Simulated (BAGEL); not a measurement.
# CH4AlClS (SMILES C[S][AlH][Cl]) at PBE0/6-31G(d) (density fitting with qzvpp-jkfit, spherical functions)

Aim: the energy change on altering one bond length of CH4AlClS at PBE0/6-31G* (density fitting with qzvpp-jkfit, spherical functions), from 2 runs. 

Program for the calculation: BAGEL 1.2.2.

**1. The system as given**

The species is CH4AlClS (8 atoms), meant as a singlet with charge 0. SMILES: `C[S][AlH][Cl]`. Geometry: relaxed at PBE0-D4/def2-TZVP. This is one conformer, not always the lowest.

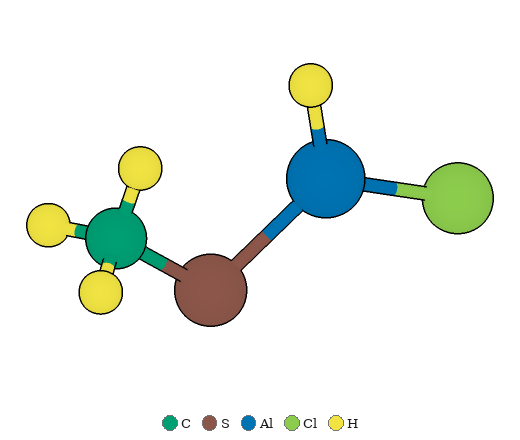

The structure, seen from a chosen angle (carbon teal, sulfur brown, aluminium blue, chlorine green, hydrogen yellow).

**2. A single-point energy at PBE0/6-31G(d) (density fitting with qzvpp-jkfit, spherical functions)**

File input.json:

```json
{ "bagel" : [

{
  "title" : "molecule",
  "basis" : "6-31gs.json",
  "df_basis" : "qzvpp-jkfit",
  "angstrom" : "true",
  "geometry" : [
    { "atom" : "C", "xyz" : [      -1.003900,       0.824800,      -0.567300 ] },
    { "atom" : "S", "xyz" : [      -0.818100,      -0.960900,      -0.245100 ] },
    { "atom" : "Al", "xyz" : [       1.154600,      -0.986000,       0.629500 ] },
    { "atom" : "Cl", "xyz" : [       1.941400,      -2.829900,       1.225800 ] },
    { "atom" : "H", "xyz" : [      -0.123700,       1.389800,      -0.258700 ] },
    { "atom" : "H", "xyz" : [      -1.163400,       0.971100,      -1.634500 ] },
    { "atom" : "H", "xyz" : [      -1.870600,       1.189500,      -0.018200 ] },
    { "atom" : "H", "xyz" : [       1.975600,       0.344400,       0.812700 ] }
  ]
},

{ "title" : "ks", "xc_func" : "pbe0" },

{ "title" : "print", "file" : "orbitals.molden", "orbitals" : "true" }

]}
```

The basis set 6-31G* is read from a file made from the Basis Set Exchange's data (not shown).

On the command line:

```
$ BAGEL_NUM_THREADS=1 BAGEL input.json > input.out
```

The log of the run:

```text
* using 1 threads per process

  ===============================================================
  ===============================================================

  *** Geometry ***

  { "atom" : "C", "xyz" : [     -1.897096,      1.558646,     -1.072042 ] },
  { "atom" : "S", "xyz" : [     -1.545985,     -1.815838,     -0.463172 ] },
  { "atom" : "Al", "xyz" : [      2.181878,     -1.863270,      1.189583 ] },
  { "atom" : "Cl", "xyz" : [      3.668714,     -5.347736,      2.316426 ] },
  { "atom" : "H", "xyz" : [     -0.233759,      2.626341,     -0.488872 ] },
  { "atom" : "H", "xyz" : [     -2.198507,      1.835113,     -3.088757 ] },
  { "atom" : "H", "xyz" : [     -3.534922,      2.247829,     -0.034393 ] },
  { "atom" : "H", "xyz" : [      3.733343,      0.650822,      1.535780 ] },

  Number of auxiliary basis functions:      531

  Since a DF basis is specified, we compute 2- and 3-index integrals:
    o Being stored without compression. Storage requirement is 0.025 GB

  Number of basis functions:       76
  Number of electrons      :       56

    * METHOD: MOLECULE                             0.31

  *** Kohn-Sham DFT ***

    * Removing 14208 points whose weight is below 1.00e-10
    * Grid points: 105040

  === Nuclear Repulsion ===
   240.8944821599

       - DIIS with orbital gradients will be used.

  === KS iteration (pbe0 / 6-31gs.json) ===
      0      -1108.55942898          0.10883636           0.39
      1      -1080.23876971          0.13931446           0.36
      2      -1068.49883382          0.10377101           0.37
      3      -1093.02974936          0.16179337           0.36
      4      -1127.10968734          0.09473203           0.37
      5      -1140.62786268          0.01991580           0.37
      6      -1140.83888469          0.01178294           0.37
      7      -1140.86301053          0.00984126           0.37
      8      -1140.91604809          0.00392178           0.36
      9      -1140.92524401          0.00085139           0.36
     10      -1140.92567849          0.00012733           0.37
     11      -1140.92568872          0.00003304           0.37
     12      -1140.92568931          0.00001892           0.38
     13      -1140.92568959          0.00000147           0.38
     14      -1140.92568959          0.00000037           0.38
     15      -1140.92568959          0.00000012           0.38
     16      -1140.92568959          0.00000006           0.38
     17      -1140.92568959          0.00000001           0.37
     18      -1140.92568959          0.00000000           0.37
    * SCF iteration converged.

    * Permanent dipole moment:
           (    0.146124,    -1.110164,     0.214155) a.u.

    * METHOD: KS                                   7.55

    * METHOD: PRINT                                0.02

  ===============================================================
```

It took 8.1 s on 1 thread of Arm Neoverse V1, shared host; peak memory 0.42 GiB.

**3. The distorted shape**

File job.json:

```json
{ "bagel": [

{
  "title": "molecule",
  "basis": "6-31gs.json",
  "df_basis": "qzvpp-jkfit",
  "angstrom": true,
  "geometry": [
    { "atom": "C", "xyz": [      -1.135941,       0.740043,      -0.613594 ] },
    { "atom": "S", "xyz": [      -0.950141,      -1.045657,      -0.291394 ] },
    { "atom": "Al", "xyz": [       1.022559,      -1.070757,       0.583206 ] },
    { "atom": "Cl", "xyz": [       1.809359,      -2.914657,       1.179506 ] },
    { "atom": "H", "xyz": [      -0.123700,       1.389800,      -0.258700 ] },
    { "atom": "H", "xyz": [      -1.295441,       0.886343,      -1.680794 ] },
    { "atom": "H", "xyz": [      -2.002641,       1.104743,      -0.064494 ] },
    { "atom": "H", "xyz": [       1.843559,       0.259643,       0.766406 ] }
  ]
},

{
  "title": "ks",
  "xc_func": "pbe0"
},

{
  "title": "print",
  "file": "orbitals.molden",
  "orbitals": true
}

]}
```

The basis set 6-31G* is read from a file made from the Basis Set Exchange's data (not shown).

On the command line:

```
$ BAGEL_NUM_THREADS=1 BAGEL job.json > job.out
```

The log of the run:

```text
* using 1 threads per process

  ===============================================================
  ===============================================================

  *** Geometry ***

  { "atom" : "C", "xyz" : [     -2.146617,      1.398479,     -1.159525 ] },
  { "atom" : "S", "xyz" : [     -1.795506,     -1.976005,     -0.550655 ] },
  { "atom" : "Al", "xyz" : [      1.932356,     -2.023437,      1.102100 ] },
  { "atom" : "Cl", "xyz" : [      3.419193,     -5.507903,      2.228943 ] },
  { "atom" : "H", "xyz" : [     -0.233759,      2.626341,     -0.488872 ] },
  { "atom" : "H", "xyz" : [     -2.448029,      1.674946,     -3.176240 ] },
  { "atom" : "H", "xyz" : [     -3.784443,      2.087662,     -0.121876 ] },
  { "atom" : "H", "xyz" : [      3.483822,      0.490654,      1.448297 ] },

  Number of auxiliary basis functions:      531

  Since a DF basis is specified, we compute 2- and 3-index integrals:
    o Being stored without compression. Storage requirement is 0.025 GB

  Number of basis functions:       76
  Number of electrons      :       56

    * METHOD: MOLECULE                             0.31

  *** Kohn-Sham DFT ***

    * Removing 14001 points whose weight is below 1.00e-10
    * Grid points: 105247

  === Nuclear Repulsion ===
   240.3136080840

       - DIIS with orbital gradients will be used.

  === KS iteration (pbe0 / 6-31gs.json) ===
      0      -1108.76680781          0.10846497           0.40
      1      -1081.18028528          0.13795013           0.37
      2      -1068.97101987          0.10370431           0.37
      3      -1092.96027006          0.16214257           0.38
      4      -1127.13087439          0.09482266           0.37
      5      -1140.58515422          0.02091997           0.37
      6      -1140.81126440          0.01282509           0.37
      7      -1140.83273754          0.01135216           0.37
      8      -1140.90200112          0.00424334           0.37
      9      -1140.91329594          0.00091721           0.36
     10      -1140.91380772          0.00014123           0.37
     11      -1140.91382028          0.00002936           0.37
     12      -1140.91382062          0.00002074           0.37
     13      -1140.91382096          0.00000168           0.37
     14      -1140.91382097          0.00000036           0.37
     15      -1140.91382097          0.00000010           0.37
     16      -1140.91382097          0.00000006           0.37
     17      -1140.91382097          0.00000001           0.37
     18      -1140.91382097          0.00000000           0.37
    * SCF iteration converged.

    * Permanent dipole moment:
           (    0.159843,    -1.077601,     0.215714) a.u.

    * METHOD: KS                                   7.60

    * METHOD: PRINT                                0.02

  ===============================================================
```

Run time: 8.1 s. Hardware: 1 thread of Arm Neoverse V1, shared host; peak memory 0.42 GiB.

**4. Results**

At PBE0/6-31G* (density fitting with qzvpp-jkfit, spherical functions):

| quantity | value |
| --- | --- |
| first shape: total energy | -1140.92569 Eh |
| first shape: dipole moment | 2.90 D |
| first shape: HOMO energy | -7.40 eV |
| first shape: LUMO energy | -1.14 eV |
| first shape: HOMO–LUMO gap | 6.26 eV |
| distorted shape: total energy | -1140.91382 Eh |
| distorted shape: dipole moment | 2.82 D |
| distorted shape: HOMO energy | -7.42 eV |
| distorted shape: LUMO energy | -1.14 eV |
| distorted shape: HOMO–LUMO gap | 6.27 eV |
| energy change with the C1–H5 bond stretched from 1.091 to 1.254 Å | 0.323 eV |

In words: With the C1–H5 bond stretched from 1.091 to 1.254 Å the energy rises by 0.32 eV (31.2 kJ/mol). The first shape isn't relaxed at this level, so the change isn't measured from a minimum.
